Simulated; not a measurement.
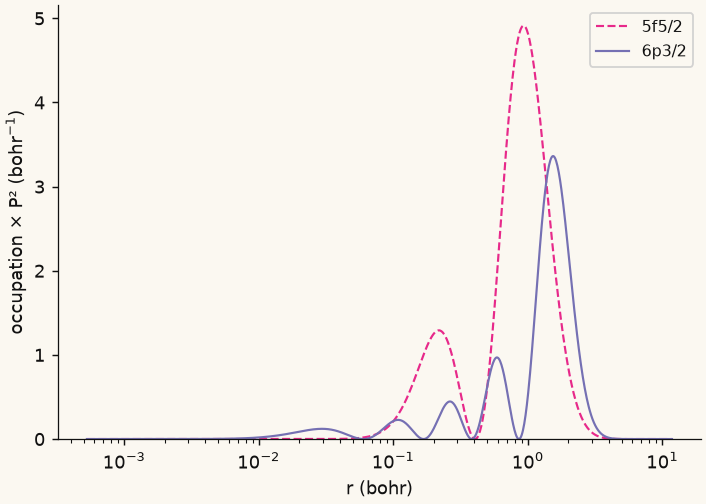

System: Am³⁺ (Z = 95, 92 electrons), configuration [Rn] 5f5 7p1 (5f5/2: 5, 7p1/2: 1). Level of theory: Dirac Kohn-Sham, relativistic LDA (MacDonald-Vosko exchange, VWN5 correlation), spin-unpolarised, spherical densities, finite nucleus. Computed with the in-house radial solver.

```
Z 95
configuration [Rn] 5f5 5f0 7p1 7p0
relativity Dirac
functional lda_x_rel,vwn5
spin unpolarised
j_filling energy
nucleus finite rms 5.9048 fm
c 137.035999084
```

The plot shows the radial probability densities P² (large components) of 5f5/2 and 6p3/2, each times its occupation.

Question: Describe it and give its main numbers.

Answer: 5f5/2: outer maximum at 0.931 bohr, ⟨r⟩ = 1.18 bohr, 1 node, eigenvalue −37.0 eV; 6p3/2: outer maximum at 1.54 bohr, ⟨r⟩ = 1.71 bohr, 4 nodes, eigenvalue −51.0 eV.

Cost: the run behind this took 0.22 s of wall time on one thread (processor not recorded).
